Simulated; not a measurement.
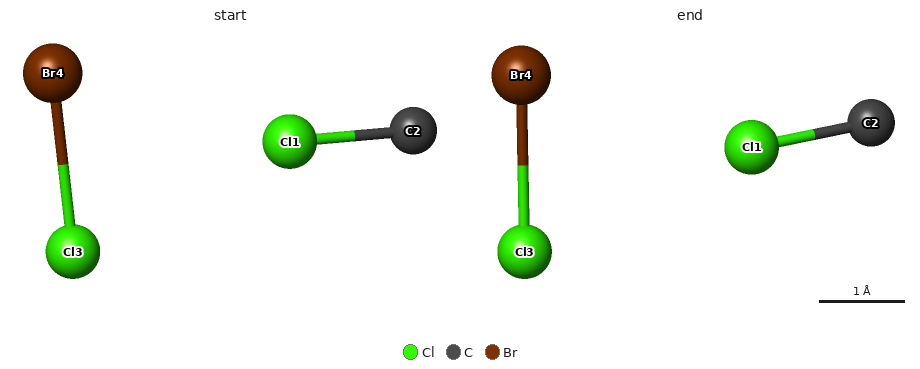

The structure of CBrCl₂ (charge +1) before (left) and after (right) a relaxation, at one scale.

A ball-and-stick model, seen at a tilt.



Level of theory: RKS PBE0-D4/def2-TZVP.

Input file:
```yaml
crystal:
  periodic: [false, false, false]
  atoms:
    - {symbol: Cl, position_ang: [0.694222, -0.246624, 0.602040]}
    - {symbol: C, position_ang: [1.840426, -0.659142, 1.599601]}
    - {symbol: Cl, position_ang: [-1.883361, -0.425593, -0.901765]}
    - {symbol: Br, position_ang: [-0.950221, 1.432496, -1.555726]}
basis:
  gaussian: {orbitals: def2-TZVP}
total_charge: 1
hamiltonian: {xc: pbe0, dispersion: d4}
relax: {f_tol: 0.005, max_steps: 200}
```

Launched with:
```bash
dft run in.yaml --threads 2 --pin off --events-out ev --progress --plain --max-ram 4352MiB
```

**Summarise the run.**

After 10 accepted moves (11 points after the start) the energy has fallen by 0.062 eV. The largest force component goes from 1.3 to 0.00049 eV/Å. The line search rejected the trial step at point 10 of the run, counted from 0. The forces were under the threshold at step 6 (counted from 0), but the run went on from there. The largest move after the best rigid fit is that of Br4, 0.11 Å. By element the largest moves are Br 0.11 Å, Cl 0.11 Å, C 0.10 Å. Near-neighbour distances that change, for instance: Cl1–Cl3 2.990 → 3.084 Å, Cl1–Br4 3.191 → 3.124 Å, Cl3–Br4 2.180 → 2.126 Å, Cl1–C2 1.575 → 1.535 Å. Cost: 44 s on 2 threads of Arm Neoverse V2, with other jobs on the host.

Limits of the set-up: the start holds two separate molecules, 3.0 Å apart at their closest, whose relative position is a soft coordinate.
